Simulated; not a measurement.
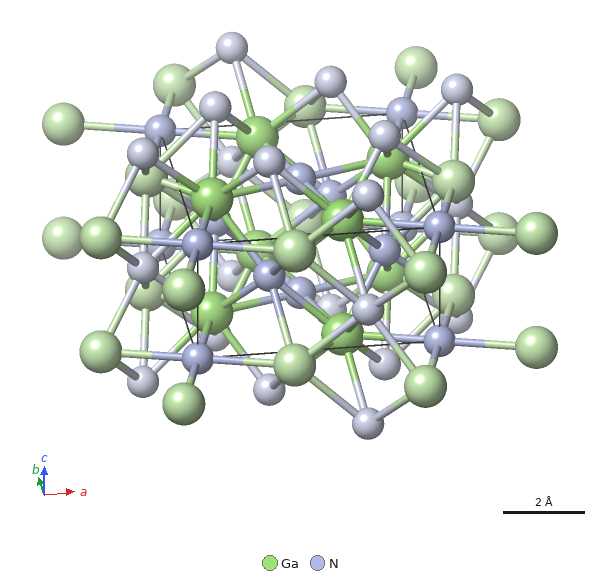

**Figure 1.** The structure as given in the input (ball-and-stick view of the cell of the calculation, seen at an oblique angle; neighbours outside the cell are drawn fainter). Near neighbours in the crystal (not all of them lie inside the picture): Ga has 1 Ga at 2.03 Å and 8 N at 2.40 to 2.45 Å; N has 4 Ga at 2.45 Å; N has 6 Ga at 2.40 to 2.44 Å.

**Run report: Ga2N3, geometry relaxation (part 1 of 3)**

- system: Ga2N3 (P4/mbm, 10 atoms in the cell)
- method: DFT PBE, scalar-relativistic, plane waves, PAW

The structure was made by swapping elements on the sites of another compound; it need not be a known phase. The run did not end well. It belongs to a series of runs on one base structure; here: Th3Ga2 type (P4/mbm, No. 127).

What the program printed:
```
Engine: dft, x86_64-unknown-linux-gnu
Pseudopotentials: kind: paw
Pseudopotential: Ga, paw, valence charge 13, recommended cutoff 420 eV (normal), Ga.paw
Pseudopotential: N, paw, valence charge 5, recommended cutoff 420 eV (normal), N.paw
Functional definition: PBE
  parameter kappa = 0.804
  parameter beta = 0.06672455060314922
  exchange = pbe_x(kappa = kappa, mu = beta*pi^2/3)
  correlation = pbe_c(beta = beta)
Crystal: 10 atoms, lattice volume = 120.554 Å³
Basis set: ecut = 420 eV, 2367 PW (Γ), exchange–correlation on 90×90×48 points (8 copies of the dense FFT grid, shifted against one another)
Bands: 51, of which v1, the nominal top of the filled ones, is band 41 counted from 1 (40 counted from 0)
Symmetry: 16 space group operations
Space group: P4/mbm (ITA 127), of the structure as read, at distance tolerance 4.9e-5 Å
k-points: 24 of 96
Non-local potential: Ga, projectors of the file, l = 0: 2, l = 1: 2, l = 2: 3, l = 3: 1
Non-local potential: N, projectors of the file, l = 0: 2, l = 1: 2, l = 2: 1
PAW form: soft (Blöchl's): semilocal exchange-correlation on the pseudo side does not see the compensation charge
PAW one-centre angular grid: Ga, 590 points (default); XC on 64 Gauss nodes
PAW one-centre angular grid: N, 110 points (default); XC on 64 Gauss nodes
Initial density: superposition of atomic densities (neutral atoms: chi_scale 0, normalization atom), corrected by the library's trained network
Initial wavefunctions: pseudopotential atomic-orbital guess
Functional: x = pbe(κ = 0.804, μ = 0.2195149727645171), c = pbe(β = 0.06672455060314922)
SCF iter   1: F=—  HF=-17415.387093 eV  |F-HF|=—  |Δ(HF+E_count)|=         —  Δρ=1.25e-2  dr2=2.24e-1  ethr=1.77e-3  ⟨swp⟩=6.0  Hψ=4052  notcnv=0  defer=5
preconditioner: auto → Kerker (q_TF=auto, 2.559 Å⁻¹)  [metal: Δε(μ)=0.054 eV  Ē_g=13.026 eV  σ=0.100 eV  W_gap=0.29  n_scr=38 (ndim 8)  ℏωp=30.6 eV  f_vac=0.000  D(μ)=5.99/eV (n_scr^D=50)]
SCF iter   2: F=—  HF=-17415.370648 eV  |F-HF|=—  |Δ(HF+E_count)|=   1.64e-2  Δρ=5.76e-3  dr2=6.10e-2  ethr=2.74e-4  ⟨swp⟩=1.0  Hψ=1416  notcnv=0  defer=6
SCF iter   3: F=—  HF=-17415.364268 eV  |F-HF|=—  |Δ(HF+E_count)|=   6.38e-3  Δρ=1.15e-3  dr2=1.65e-3  ethr=7.44e-5  ⟨swp⟩=1.0  Hψ=1155  notcnv=0  defer=6
SCF iter   4: F=—  HF=-17415.364330 eV  |F-HF|=—  |Δ(HF+E_count)|=   6.23e-5  Δρ=5.24e-4  dr2=2.78e-4  ethr=2.02e-6  ⟨swp⟩=2.0  Hψ=1999  notcnv=0  defer=6
SCF iter   5: F=—  HF=-17415.364138 eV  |F-HF|=—  |Δ(HF+E_count)|=   1.93e-4  Δρ=2.44e-4  dr2=9.77e-5  ethr=3.39e-7  ⟨swp⟩=2.0  Hψ=1835  notcnv=0  defer=6
SCF iter   6: F=—  HF=-17415.364183 eV  |F-HF|=—  |Δ(HF+E_count)|=   4.55e-5  Δρ=8.34e-5  dr2=9.91e-6  ethr=1.19e-7  ⟨swp⟩=3.0  Hψ=2322  notcnv=0  defer=6
SCF iter   7: F=—  HF=-17415.364186 eV  |F-HF|=—  |Δ(HF+E_count)|=   2.96e-6  Δρ=2.25e-5  dr2=5.45e-7  ethr=1.21e-8  ⟨swp⟩=2.0  Hψ=1549  notcnv=0  defer=6
SCF iter   8: F=-17415.364186 eV  HF=-17415.364186 eV  |F-HF|=4.80e-9  |Δ(HF+E_count)|=   2.83e-7  Δρ=4.82e-6  dr2=3.55e-8  ethr=1.22e-10  ⟨swp⟩=8.9  Hψ=4972  notcnv=0
SCF 1 converged in 8 iterations: F = -17415.364186 eV  dr2 = 3.55e-8
  greatest PAW one-centre occupation: 0.996 electrons in one spin orbital (limit 2), on the Ga atom at site 2 (counted from 0), in its partial waves of l = 2
relax step   1: F+E_penalty+E_count = -17415.36418629 eV  Δ(F+E_penalty+E_count) = +0.000e0 eV  max|allowed force component| = 5.773e0 eV/Å  Δτ_max = 0.0000 Å  P = -10.989 GPa  Ω = 120.554 Å³  (8 SCF iters, dr2 threshold 1.00e-7 eV, accepted)
Crystal: 10 atoms, lattice volume = 107.905 Å³
Basis set: ecut = 420 eV, 2075 PW (Γ), exchange–correlation on 90×90×48 points (8 copies of the dense FFT grid, shifted against one another)
Initial density: handed on by an earlier stage of this run
Initial wavefunctions: those handed on with the density
iter 1 solved again at ethr=1.71e-3 eV; its pass at ethr=3.10e-3 eV (dr2=1.40e0 eV) is discarded
SCF iter   1: F=—  HF=-17420.658364 eV  |F-HF|=—  |Δ(HF+E_count)|=         —  Δρ=4.47e-2  dr2=1.40e0  ethr=1.71e-3  ⟨swp⟩=1.4  Hψ=5783  notcnv=0
preconditioner: auto → Kerker (q_TF=auto, 2.606 Å⁻¹)  [metal: Δε(μ)=0.014 eV  Ē_g=13.787 eV  σ=0.100 eV  W_gap=0.08  n_scr=38 (ndim 8)  ℏωp=32.4 eV  f_vac=0.000  D(μ)=5.72/eV (n_scr^D=50)]
SCF iter   2: F=—  HF=-17420.321483 eV  |F-HF|=—  |Δ(HF+E_count)|=   3.37e-1  Δρ=2.18e-2  dr2=3.82e-1  ethr=1.71e-3  ⟨swp⟩=2.5  Hψ=1466  notcnv=0
SCF iter   3: F=—  HF=-17420.224797 eV  |F-HF|=—  |Δ(HF+E_count)|=   9.67e-2  Δρ=3.56e-3  dr2=6.53e-3  ethr=4.65e-4  ⟨swp⟩=3.0  Hψ=2584  notcnv=0  defer=2
SCF iter   4: F=—  HF=-17420.218057 eV  |F-HF|=—  |Δ(HF+E_count)|=   6.74e-3  Δρ=1.55e-3  dr2=1.78e-3  ethr=7.97e-6  ⟨swp⟩=2.1  Hψ=2326  notcnv=0  defer=3
SCF iter   5: F=—  HF=-17420.218694 eV  |F-HF|=—  |Δ(HF+E_count)|=   6.36e-4  Δρ=4.28e-4  dr2=2.01e-4  ethr=2.17e-6  ⟨swp⟩=2.0  Hψ=1949  notcnv=0  defer=3
SCF iter   6: F=—  HF=-17420.218682 eV  |F-HF|=—  |Δ(HF+E_count)|=   1.15e-5  Δρ=7.66e-5  dr2=7.82e-6  ethr=2.45e-7  ⟨swp⟩=2.2  Hψ=1540  notcnv=0  defer=3
SCF iter   7: F=-17420.218684 eV  HF=-17420.218684 eV  |F-HF|=5.68e-9  |Δ(HF+E_count)|=   2.29e-6  Δρ=1.82e-5  dr2=2.93e-7  ethr=1.22e-9  ⟨swp⟩=10.3  Hψ=5915  notcnv=0
SCF 2 converged in 7 iterations: F = -17420.218684 eV  dr2 = 2.93e-7
  greatest PAW one-centre occupation: 0.996 electrons in one spin orbital (limit 2), on the Ga atom at site 3 (counted from 0), in its partial waves of l = 2
relax step   2: F+E_penalty+E_count = -17420.21868442 eV  Δ(F+E_penalty+E_count) = -4.854e0 eV  max|allowed force component| = 2.225e0 eV/Å  Δτ_max = 0.1828 Å  P = -10.239 GPa  Ω = 107.905 Å³  energy of the carried Pulay correction = +4.088e-2 eV  (7 SCF iters, dr2 threshold 1.00e-6 eV, accepted)
[... from here on the SCF iterations and repeated set-up lines of each step are left out, up to the last step ...]
SCF 3 converged in 7 iterations: F = -17421.608664 eV  dr2 = 4.30e-7
relax step   3: F+E_penalty+E_count = -17421.60866438 eV  Δ(F+E_penalty+E_count) = -1.390e0 eV  max|allowed force component| = 1.143e0 eV/Å  Δτ_max = 0.1014 Å  P = +2.836 GPa  Ω = 96.964 Å³  energy of the carried Pulay correction = +8.010e-2 eV  (7 SCF iters, dr2 threshold 1.00e-6 eV, accepted)
SCF 4 converged in 7 iterations: F = -17422.066288 eV  dr2 = 3.35e-7
relax step   4: F+E_penalty+E_count = -17422.06628760 eV  Δ(F+E_penalty+E_count) = -4.576e-1 eV  max|allowed force component| = 5.919e-1 eV/Å  Δτ_max = 0.0784 Å  P = +1.958 GPa  Ω = 96.941 Å³  energy of the carried Pulay correction = +8.018e-2 eV  (7 SCF iters, dr2 threshold 1.00e-6 eV, accepted)
SCF 5 converged in 8 iterations: F = -17422.292338 eV  dr2 = 7.61e-8
relax step   5: F+E_penalty+E_count = -17422.29233774 eV  Δ(F+E_penalty+E_count) = -2.261e-1 eV  max|allowed force component| = 1.251e-1 eV/Å  Δτ_max = 0.0965 Å  P = +1.195 GPa  Ω = 97.696 Å³  energy of the carried Pulay correction = +7.735e-2 eV  (8 SCF iters, dr2 threshold 1.00e-6 eV, accepted)
SCF 6 converged in 8 iterations: F = -17422.327037 eV  dr2 = 4.66e-8
relax step   6: F+E_penalty+E_count = -17422.32703699 eV  Δ(F+E_penalty+E_count) = -3.470e-2 eV  max|allowed force component| = 6.682e-2 eV/Å  Δτ_max = 0.0457 Å  P = +0.551 GPa  Ω = 98.237 Å³  energy of the carried Pulay correction = +7.533e-2 eV  (8 SCF iters, dr2 threshold 1.00e-6 eV, accepted)
SCF 7 converged in 7 iterations: F = -17422.345586 eV  dr2 = 2.28e-7
relax step   7: F+E_penalty+E_count = -17422.34558618 eV  Δ(F+E_penalty+E_count) = -1.855e-2 eV  max|allowed force component| = 1.024e-1 eV/Å  Δτ_max = 0.0370 Å  P = -0.159 GPa  Ω = 98.765 Å³  energy of the carried Pulay correction = +7.337e-2 eV  (7 SCF iters, dr2 threshold 1.00e-6 eV, accepted)
SCF 8 converged in 7 iterations: F = -17422.378613 eV  dr2 = 3.23e-7
relax step   8: F+E_penalty+E_count = -17422.37861275 eV  Δ(F+E_penalty+E_count) = -3.303e-2 eV  max|allowed force component| = 1.606e-1 eV/Å  Δτ_max = 0.0451 Å  P = +0.132 GPa  Ω = 98.706 Å³  energy of the carried Pulay correction = +7.359e-2 eV  (7 SCF iters, dr2 threshold 9.48e-7 eV, accepted)
SCF 9 converged in 8 iterations: F = -17422.743542 eV  dr2 = 6.16e-7
relax step   9: F+E_penalty+E_count = -17422.74354213 eV  Δ(F+E_penalty+E_count) = -3.649e-1 eV  max|allowed force component| = 8.260e-1 eV/Å  Δτ_max = 0.1252 Å  P = +0.193 GPa  Ω = 98.629 Å³  energy of the carried Pulay correction = +7.387e-2 eV  (8 SCF iters, dr2 threshold 1.00e-6 eV, accepted)
SCF 10 converged in 9 iterations: F = -17424.204184 eV  dr2 = 1.98e-7
relax step  10: F+E_penalty+E_count = -17424.20418352 eV  Δ(F+E_penalty+E_count) = -1.461e0 eV  max|allowed force component| = 6.141e-1 eV/Å  Δτ_max = 0.1964 Å  P = +0.788 GPa  Ω = 99.149 Å³  energy of the carried Pulay correction = +7.195e-2 eV  (9 SCF iters, dr2 threshold 1.00e-6 eV, accepted)
SCF 11 converged in 9 iterations: F = -17424.693980 eV  dr2 = 9.24e-8
relax step  11: F+E_penalty+E_count = -17424.69397980 eV  Δ(F+E_penalty+E_count) = -4.898e-1 eV  max|allowed force component| = 4.542e0 eV/Å  Δτ_max = 0.1921 Å  P = +28.460 GPa  Ω = 100.490 Å³  energy of the carried Pulay correction = +6.703e-2 eV  (9 SCF iters, dr2 threshold 1.00e-6 eV, accepted)
SCF 12 converged in 8 iterations: F = -17426.297138 eV  dr2 = 1.96e-7
relax step  12: F+E_penalty+E_count = -17426.29713771 eV  Δ(F+E_penalty+E_count) = -1.603e0 eV  max|allowed force component| = 1.095e0 eV/Å  Δτ_max = 0.0876 Å  P = +0.764 GPa  Ω = 108.994 Å³  energy of the carried Pulay correction = +3.718e-2 eV  (8 SCF iters, dr2 threshold 1.00e-6 eV, accepted)
SCF 13 converged in 8 iterations: F = -17427.669552 eV  dr2 = 1.55e-7
relax step  13: F+E_penalty+E_count = -17427.66955204 eV  Δ(F+E_penalty+E_count) = -1.372e0 eV  max|allowed force component| = 1.019e0 eV/Å  Δτ_max = 0.2000 Å  P = +2.723 GPa  Ω = 112.286 Å³  energy of the carried Pulay correction = +2.622e-2 eV  (8 SCF iters, dr2 threshold 1.00e-6 eV, accepted)
SCF 14 converged in 7 iterations: F = -17428.709569 eV  dr2 = 5.44e-7
relax step  14: F+E_penalty+E_count = -17428.70956935 eV  Δ(F+E_penalty+E_count) = -1.040e0 eV  max|allowed force component| = 7.956e-1 eV/Å  Δτ_max = 0.1934 Å  P = +5.037 GPa  Ω = 117.007 Å³  energy of the carried Pulay correction = +1.102e-2 eV  (7 SCF iters, dr2 threshold 1.00e-6 eV, accepted)
SCF 15 converged in 7 iterations: F = -17429.191061 eV  dr2 = 1.06e-7
relax step  15: F+E_penalty+E_count = -17429.19106136 eV  Δ(F+E_penalty+E_count) = -4.815e-1 eV  max|allowed force component| = 3.651e-1 eV/Å  Δτ_max = 0.1964 Å  P = -0.351 GPa  Ω = 122.821 Å³  energy of the carried Pulay correction = -6.878e-3 eV  (7 SCF iters, dr2 threshold 1.00e-6 eV, accepted)
SCF 16 converged in 6 iterations: F = -17429.265270 eV  dr2 = 1.47e-7
relax step  16: F+E_penalty+E_count = -17429.26527016 eV  Δ(F+E_penalty+E_count) = -7.421e-2 eV  max|allowed force component| = 7.473e-2 eV/Å  Δτ_max = 0.0362 Å  P = -0.607 GPa  Ω = 122.219 Å³  energy of the carried Pulay correction = -5.065e-3 eV  (6 SCF iters, dr2 threshold 1.00e-6 eV, accepted)
SCF 17 converged in 7 iterations: F = -17429.313010 eV  dr2 = 4.83e-7
relax step  17: F+E_penalty+E_count = -17429.31301020 eV  Δ(F+E_penalty+E_count) = -4.774e-2 eV  max|allowed force component| = 9.283e-2 eV/Å  Δτ_max = 0.0629 Å  P = -0.172 GPa  Ω = 121.879 Å³  energy of the carried Pulay correction = -4.035e-3 eV  (7 SCF iters, dr2 threshold 1.00e-6 eV, accepted)
SCF 18 converged in 6 iterations: F = -17429.320031 eV  dr2 = 2.30e-7
relax step  18: F+E_penalty+E_count = -17429.32003057 eV  Δ(F+E_penalty+E_count) = -7.020e-3 eV  max|allowed force component| = 1.119e-1 eV/Å  Δτ_max = 0.0124 Å  P = +0.380 GPa  Ω = 121.250 Å³  energy of the carried Pulay correction = -2.125e-3 eV  (6 SCF iters, dr2 threshold 1.00e-6 eV, accepted)
SCF 19 converged in 6 iterations: F = -17429.321714 eV  dr2 = 9.78e-8
relax step  19: F+E_penalty+E_count = -17429.32171370 eV  Δ(F+E_penalty+E_count) = -1.683e-3 eV  max|allowed force component| = 2.516e-2 eV/Å  Δτ_max = 0.0119 Å  P = -0.075 GPa  Ω = 121.375 Å³  energy of the carried Pulay correction = -2.507e-3 eV  (6 SCF iters, dr2 threshold 7.83e-7 eV, accepted)
SCF 20 converged in 7 iterations: F = -17429.576484 eV  dr2 = 3.83e-10
relax step  20: F+E_penalty+E_count = -17429.57648366 eV  Δ(F+E_penalty+E_count) = -2.548e-1 eV  max|allowed force component| = 5.160e-2 eV/Å  Δτ_max = 0.0000 Å  P = +2.050 GPa  Ω = 121.375 Å³  stress off target by 5.94e0 GPa  SCF on the basis re-selected at this cell (its energy is not comparable with the rows above)  (7 SCF iters)
SCF 21 converged in 7 iterations: F = -17429.731107 eV  dr2 = 4.12e-7
relax step  21: F+E_penalty+E_count = -17429.73110728 eV  Δ(F+E_penalty+E_count) = -1.546e-1 eV  max|allowed force component| = 1.974e-1 eV/Å  Δτ_max = 0.0553 Å  P = +1.466 GPa  Ω = 124.200 Å³  energy of the carried Pulay correction = -1.342e-2 eV  (7 SCF iters, dr2 threshold 1.00e-6 eV, accepted)
SCF 22 converged in 8 iterations: F = -17429.865082 eV  dr2 = 1.22e-7
relax step  22: F+E_penalty+E_count = -17429.86508182 eV  Δ(F+E_penalty+E_count) = -1.340e-1 eV  max|allowed force component| = 4.277e-2 eV/Å  Δτ_max = 0.0365 Å  P = +1.677 GPa  Ω = 127.659 Å³  energy of the carried Pulay correction = -3.131e-2 eV  (8 SCF iters, dr2 threshold 1.00e-6 eV, accepted)
SCF 23 converged in 7 iterations: F = -17430.040143 eV  dr2 = 6.15e-8
relax step  23: F+E_penalty+E_count = -17430.04014272 eV  Δ(F+E_penalty+E_count) = -1.751e-1 eV  max|allowed force component| = 3.615e-1 eV/Å  Δτ_max = 0.0443 Å  P = +1.529 GPa  Ω = 131.184 Å³  energy of the carried Pulay correction = -5.257e-2 eV  (7 SCF iters, dr2 threshold 1.00e-6 eV, accepted)
SCF 24 converged in 8 iterations: F = -17430.211415 eV  dr2 = 5.37e-8
relax step  24: F+E_penalty+E_count = -17430.21141476 eV  Δ(F+E_penalty+E_count) = -1.713e-1 eV  max|allowed force component| = 2.632e-1 eV/Å  Δτ_max = 0.0365 Å  P = +3.028 GPa  Ω = 134.778 Å³  energy of the carried Pulay correction = -7.782e-2 eV  (8 SCF iters, dr2 threshold 1.00e-6 eV, accepted)
SCF 25 converged in 7 iterations: F = -17430.331418 eV  dr2 = 3.87e-7
relax step  25: F+E_penalty+E_count = -17430.33141798 eV  Δ(F+E_penalty+E_count) = -1.200e-1 eV  max|allowed force component| = 3.528e-1 eV/Å  Δτ_max = 0.0425 Å  P = +0.367 GPa  Ω = 140.338 Å³  energy of the carried Pulay correction = -1.201e-1 eV  (7 SCF iters, dr2 threshold 1.00e-6 eV, accepted)
SCF 26 converged in 7 iterations: F = -17430.334901 eV  dr2 = 4.28e-7
relax step  26: F+E_penalty+E_count = -17430.33490057 eV  Δ(F+E_penalty+E_count) = -3.483e-3 eV  max|allowed force component| = 8.001e-1 eV/Å  Δτ_max = 0.0101 Å  P = +1.089 GPa  Ω = 143.314 Å³  energy of the carried Pulay correction = -1.443e-1 eV  (7 SCF iters, dr2 threshold 1.00e-6 eV, accepted)
SCF 27 converged in 7 iterations: F = -17430.358726 eV  dr2 = 1.76e-7
relax step  27: F+E_penalty+E_count = -17430.35872566 eV  Δ(F+E_penalty+E_count) = -2.383e-2 eV  max|allowed force component| = 2.516e-1 eV/Å  Δτ_max = 0.0079 Å  P = -0.364 GPa  Ω = 142.792 Å³  energy of the carried Pulay correction = -1.397e-1 eV  (7 SCF iters, dr2 threshold 1.00e-6 eV, accepted)
SCF 28 converged in 4 iterations: F = -17430.358478 eV  dr2 = 9.72e-7
```

The PBE cell relaxation behind this (10 atoms in its input) was stopped at its time limit after 8.7 min of wall time on one thread of Intel Xeon Platinum 8488C (Sapphire Rapids), with a peak memory of 0.55 GiB. Launch command: `dft run input.yaml --threads 1 --pin off --max-ram 2560MiB --backend cpu --events-out ev --progress --plain --runs-dir out`. The host was shared with other jobs. The program was a development build.
